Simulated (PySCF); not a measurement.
Input

```
{"job": {"kind": "nmr", "xc": "PBE0", "basis": "pcSseg-1"}, "charge": 0, "multiplicity": 1}
C     -2.907837     0.966473     1.050677
C     -2.099590     0.197229     0.616850
C     -1.097318    -0.693713     0.058108
C     -1.532949    -1.207702    -1.318056
N      0.202846    -0.026597    -0.002229
C      0.288033     1.178180    -0.786510
C      1.268243    -0.605656     0.591965
O      1.157930    -1.655583     1.215342
Si     3.015784     0.182878     0.489730
H     -3.628657     1.614618     1.452052
H     -0.955218    -1.543891     0.738968
H     -0.750712    -1.834121    -1.740771
H     -1.735093    -0.381090    -1.995684
H     -2.439193    -1.798934    -1.216396
H      0.486585     0.958263    -1.840616
H      1.080995     1.821533    -0.409404
H     -0.658490     1.715432    -0.709960
H      3.004037     1.469249     1.193555
H      3.933169    -0.756507     1.117198
H      3.362287     0.410618    -0.917551
```

Run with:

```sh
OMP_NUM_THREADS=1 python probes_run.py task.json out
```

Geometry: GFN2-xTB.

These are results of PySCF, PBE0/pcSseg-1, SCF density, gas phase, non-relativistic, not measurements.

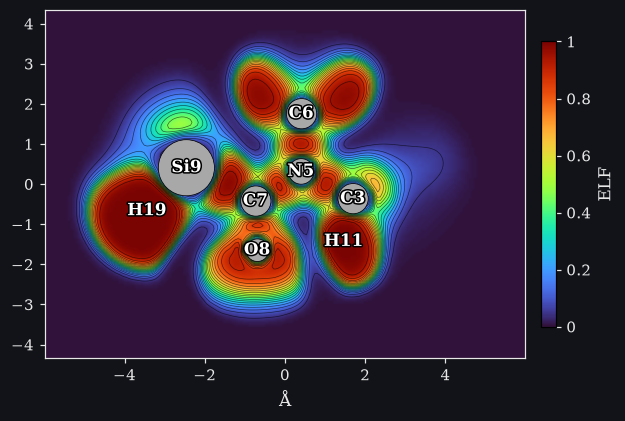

C$_{6}$H$_{11}$NOSi. Electron localisation function on the plane of atoms N5, C7 and Si9. Grey discs cover the atomic cores.

Q: Describe what can be read from this map.

A:
- Atoms in the plane: C, N, O, Si and H.
- C–O (1.23 Å): the ELF peaks at about 0.85 between the atoms: a short, multiple covalent bond.
- C–N (1.35 Å): the ELF peaks at about 0.90 between the atoms: localised, covalent bonding.
- C–Si (1.92 Å): the ELF peaks at about 1 between the atoms: localised, covalent bonding.
- C–N (1.44 Å): the ELF peaks at about 0.95 between the atoms, as expected for a covalent bond.
- Si–H (1.46 Å): the ELF climbs to about 1 towards the hydrogen, as it does in any bond to H.
- The ELF also peaks beside O8, away from the bonds: lone-pair regions.

Cost: the PBE0/pcSseg-1 NMR shielding run behind this (20 atoms in its input) took 1.7 min on one thread of Arm Neoverse N1, with a peak memory of 1 GiB. The host was shared, so the time is rough.
